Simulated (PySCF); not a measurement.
## A study: C$_{5}$H$_{8}$, charge +1, doublet, SMILES `[CH2][CH+]C(=C)C`

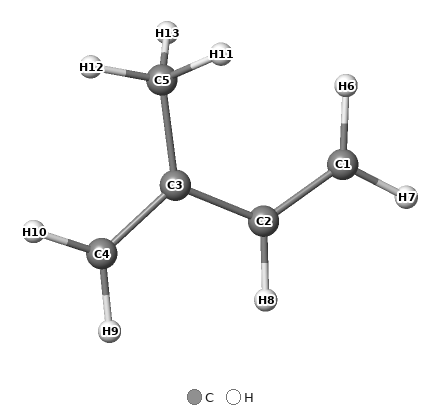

The molecule, with its atoms numbered as below. No frequency check shows the geometry to be a minimum.

Geometry (Å), atoms numbered from 1:

```
C1       1.9935    0.0093    0.0008
C2       0.8183   -0.6722   -0.0008
C3      -0.4865   -0.0738   -0.0003
C4      -1.5805   -0.9211    0.0008
C5      -0.6825    1.3864   -0.0009
H6       2.0445    1.0875    0.0048
H7       2.9352   -0.5172   -0.0017
H8       0.8476   -1.7552   -0.0025
H9      -1.4684   -1.9955    0.0001
H10     -2.5895   -0.5358    0.0027
H11     -0.2021    1.8472    0.8680
H12     -1.7359    1.6514    0.0009
H13     -0.2054    1.8463   -0.8695
```

### 1. Bonding charge

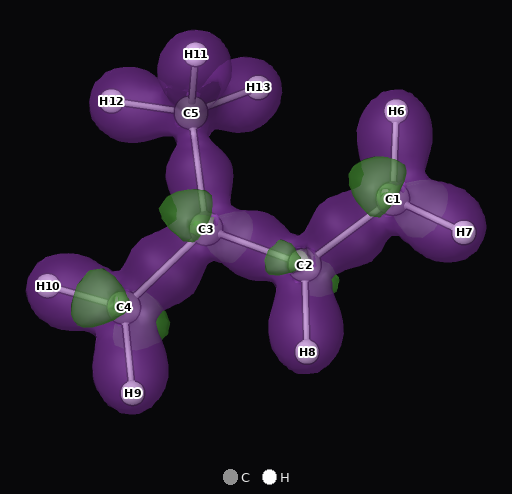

Deformation density (molecule less spherical, spin-averaged free atoms at the same positions), surfaces at ±0.15 e/Å³; purple: gain, green: loss.

Level of theory: B3LYP/6-31G* (PySCF), at a geometry from GFN2-xTB. The stability of the open-shell solution wasn't checked. GFN2-xTB doesn't know the spin state, so this open-shell geometry is rough.

Q: Describe the bonding that the map shows.

A: The five largest and four smallest: C4–H10: +0.73 e/Å³ at the bond critical point (bond length 1.08 Å, Mayer order 0.9). C1–H7: +0.73 e/Å³ at the bond critical point (bond length 1.08 Å, Mayer order 0.9). C4–H9: +0.73 e/Å³ at the bond critical point (bond length 1.08 Å, Mayer order 0.9). C1–H6: +0.73 e/Å³ at the bond critical point (bond length 1.08 Å, Mayer order 0.9). C2–H8: +0.71 e/Å³ at the bond critical point (bond length 1.08 Å, Mayer order 0.9). C5–H12: +0.66 e/Å³ at the bond critical point (bond length 1.09 Å, Mayer order 0.9). C5–H13 and C5–H11: +0.61 e/Å³ at the bond critical point (bond length 1.09 Å, Mayer order 0.9). C2–C3: +0.59 e/Å³ at the bond critical point (bond length 1.44 Å, Mayer order 1.3). C3–C5: +0.49 e/Å³ at the bond critical point (bond length 1.47 Å, Mayer order 1.0). In all, 2.5 electrons gather in the regions of gain relative to the promolecule of neutral atoms (the regions of loss give up this much and the cation's charge besides).

### 2. Local ionisation energy

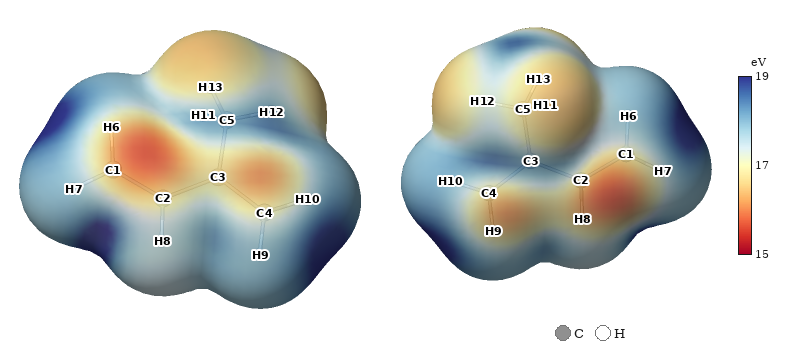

Average local ionisation energy on the surface of electron density 0.001 a.u. (back view left, front view right).

Q: Locate the minima of the map.

A: The lowest value is 15.6 eV, off the C1–C2 bond (2.0 to 2.1 Å from its atoms), and at like points elsewhere. Further minima include 16.4 eV, 1.3 Å from H11, and at like points elsewhere. For comparison, the highest occupied orbital lies at −13.1 eV.

Q: What volume does the surface enclose?

A: About 109 Å³.

### 3. Spin density

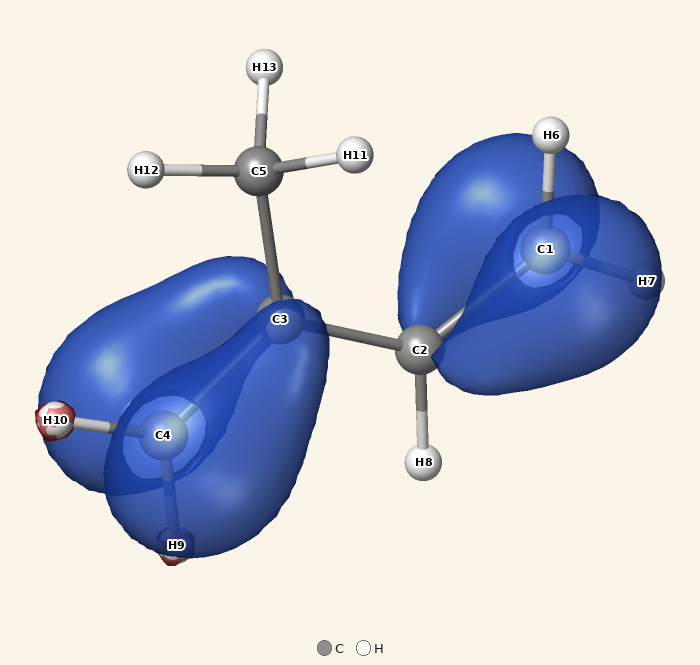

Spin density ρα − ρβ at ±0.03 e/Å³ (blue: excess α, red: excess β).

Q: Where is the unpaired spin?

A: Hirshfeld spin populations: C4 +0.42, C1 +0.32, C3 +0.10 and C2 +0.06. ⟨S²⟩ = 0.77, against 0.75 for a pure state.

### 4. In an electric field

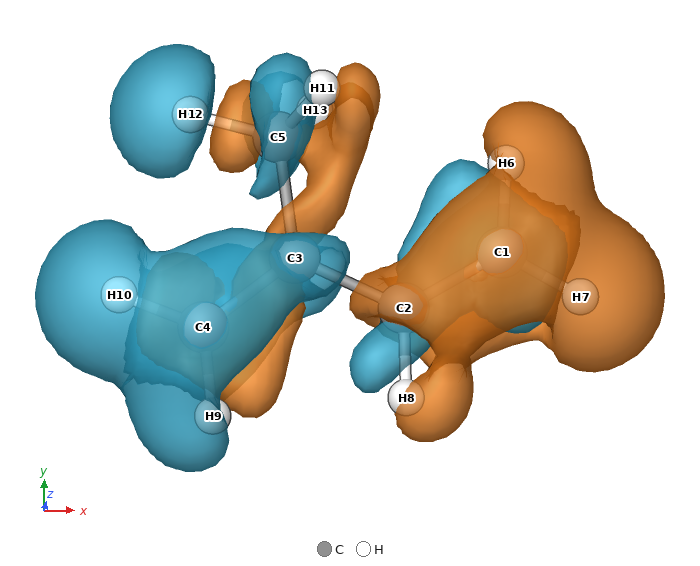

Change of the electron density in a uniform field of 0.10 V/Å, surfaces at ±0.0006 e/Å³ (light blue: gain, orange: loss).

Level of theory: BLYP/def2-SVPD (PySCF), at a geometry from GFN2-xTB. The stability of the open-shell solution wasn't checked. GFN2-xTB doesn't know the spin state, so this open-shell geometry is rough.

Q: Along which Cartesian direction does the field point?

A: Along +x: electrons gather on the −x side, against the field.

Q: How large is the response?

A: The induced dipole is 0.47 D (along the field); α along this axis, from the fields in both directions, is 93 bohr³ (13.7 Å³).

Q: Which atoms gain and lose the most charge?

A: Electrons gather most on C4 (Hirshfeld charge changes by −0.008 e) and leave C1 most (+0.009 e); 0.034 electrons are displaced in all.

### 5. Removing or adding an electron

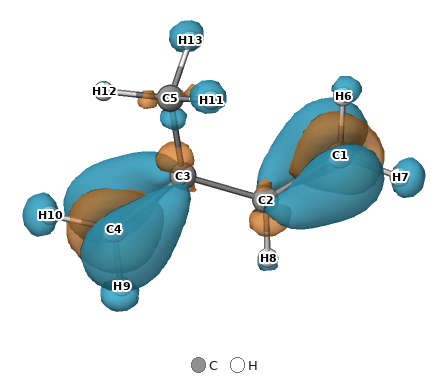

Fukui function f⁻ = ρ(N) − ρ(N−1) at fixed geometry, surfaces at ±0.04 e/Å³ (light blue positive, orange negative).

Computed with PySCF, ωB97X/def2-SVP, geometry: GFN2-xTB. GFN2-xTB doesn't know the spin state, so this open-shell geometry is rough.

Q: Which atoms respond most to the removal of an electron?

A: f⁻ (Hirshfeld-condensed) is largest on C4 (0.24) and C1 (0.20); the vertical ionisation energy is 15.74 eV (to the singlet dication, which needn't be its lowest state). Condensed values hint at sites of electrophilic attack but needn't mark the atom that reacts. Shares this close don't rank the sites. Orbital relaxation makes it negative in places (0.21 e in all).

```json
{"atom": "C1", "f⁻": "+0.20", "charge": "+0.09"}
{"atom": "C2", "f⁻": "+0.07", "charge": "+0.03"}
{"atom": "C3", "f⁻": "+0.06", "charge": "+0.12"}
{"atom": "C4", "f⁻": "+0.24", "charge": "+0.10"}
{"atom": "C5", "f⁻": "+0.03", "charge": "−0.09"}
{"atom": "H6", "f⁻": "+0.06", "charge": "+0.10"}
{"atom": "H7", "f⁻": "+0.06", "charge": "+0.11"}
{"atom": "H8", "f⁻": "+0.04", "charge": "+0.09"}
{"atom": "H9", "f⁻": "+0.07", "charge": "+0.10"}
{"atom": "H10", "f⁻": "+0.07", "charge": "+0.11"}
{"atom": "H11", "f⁻": "+0.04", "charge": "+0.08"}
{"atom": "H12", "f⁻": "+0.03", "charge": "+0.08"}
{"atom": "H13", "f⁻": "+0.04", "charge": "+0.08"}
```

Timing: 3 timed runs behind this (inputs of 13 atoms) took 34 s to 3.5 min of wall time each, on one thread of Intel Xeon at 2.5 GHz (Skylake/Cascade Lake). The hosts were shared with other jobs, which can slow a run.
